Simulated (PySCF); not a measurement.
# SiH₂F₂: NMR shielding calculation

System: SiH₂F₂ (difluorosilane).
Method: GIAO WP04/pcSseg-2 NMR shielding, non-relativistic, IEF-PCM chloroform (PySCF 2.14.0).

The geometry comes from this level: PBE0-D3(BJ)/def2-TZVP. Figures and captions count atoms from 1; the log counts them from 0 in places.

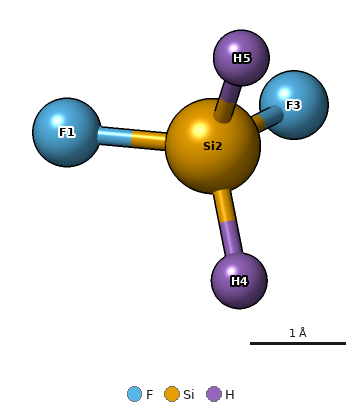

The structure as given in the input (ball-and-stick view, seen at a tilt; atoms are numbered from 1 in the order of the input). Bond lengths as drawn: F–Si 1.59 Å and H–Si 1.47 Å.

The input
```
{"job": {"kind": "nmr", "xc": "WP04", "basis": "pcSseg-2", "pop": false, "solvent": "chloroform"}, "charge": 0, "multiplicity": 1}
F     -1.126811    -0.972005     0.014308
Si     0.147584    -0.031084     0.076959
F      1.436927    -0.939710    -0.085599
H      0.189733     0.607669     1.404945
H      0.090542     0.908028    -1.058211
```

The first line tells a small driver script what to run in PySCF; the rest is the geometry in Å.

Machine: 1 CPU thread, shared host.

Launch command:
```bash
OMP_NUM_THREADS=1 python <driver script> task.json out
```

Output
```
coarse grid: 5040 points
cycle   1  E = -497.0715503369  dE =  1.838e-01  |g| = 1.164e+00  |ddm| = 1.649e+00
cycle   2  E = -496.6698663504  dE =  4.017e-01  |g| = 2.003e+00  |ddm| = 1.149e+00
cycle   3  E = -497.2568076438  dE = -5.869e-01  |g| = 7.067e-02  |ddm| = 8.090e-01
cycle   4  E = -497.2576580244  dE = -8.504e-04  |g| = 1.229e-02  |ddm| = 4.299e-02
cycle   5  E = -497.2576708545  dE = -1.283e-05  |g| = 2.725e-03  |ddm| = 6.413e-03
cycle   6  E = -497.2576719155  dE = -1.061e-06  |g| = 6.004e-04  |ddm| = 1.559e-03
final grid: 45880 points
cycle   7  E = -497.2531061677  dE = -4.433e-05  |g| = 1.942e-03  |ddm| = 1.364e-02
cycle   8  E = -497.2531062335  dE = -6.584e-08  |g| = 1.476e-03  |ddm| = 1.744e-03
cycle   9  E = -497.2531064334  dE = -1.999e-07  |g| = 6.606e-04  |ddm| = 7.567e-04
cycle  10  E = -497.2531064916  dE = -5.814e-08  |g| = 1.013e-04  |ddm| = 2.463e-04
cycle  11  E = -497.2531064928  dE = -1.222e-09  |g| = 1.499e-05  |ddm| = 5.778e-05
cycle  12  E = -497.2531064928  dE = -2.842e-11  |g| = 7.191e-06  |ddm| = 1.004e-05
```

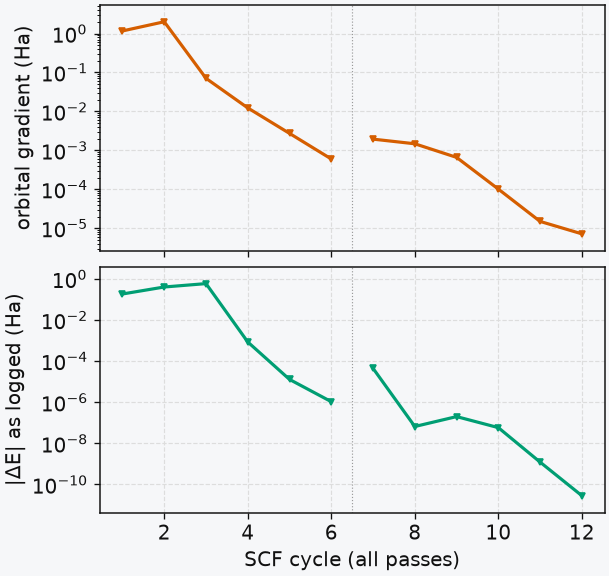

Convergence of the self-consistent field: orbital gradient and size of the energy change against the SCF cycle. The dotted line marks the change from a coarse to the final integration grid. The first 6 cycles use a coarse grid, the final grid takes over at cycle 7, and the field converges after 12 cycles in all.

```
converged SCF energy = -497.2531064928

GIAO shielding tensors (ppm)
atom      isotropic    diamagn.    paramagn.     s11        s22        s33       span
  0 F      347.228     471.172    -123.945    271.282    373.871    396.530    125.248
  1 Si     373.927     876.380    -502.452    352.202    363.878    405.703     53.501
  2 F      347.265     470.881    -123.616    271.314    373.971    396.510    125.196
  3 H       27.234      28.891      -1.657     24.375     25.066     32.261      7.886
  4 H       27.231      29.025      -1.794     24.372     25.063     32.257      7.885
```

Summary

```csv
quantity,value
outcome,converged
total energy,−497.253106 hartree
HOMO,−11.04 eV
LUMO,−1.17 eV
dipole moment,1.91 D
"isotropic shielding, F",347.2 ppm
"isotropic shielding, Si",373.9 ppm
"isotropic shielding, H",27.2 ppm
wall time,8.2 s
peak memory,0.51 GiB
```

Hardware used: one thread of Arm Neoverse N1. The machine was shared with other jobs.
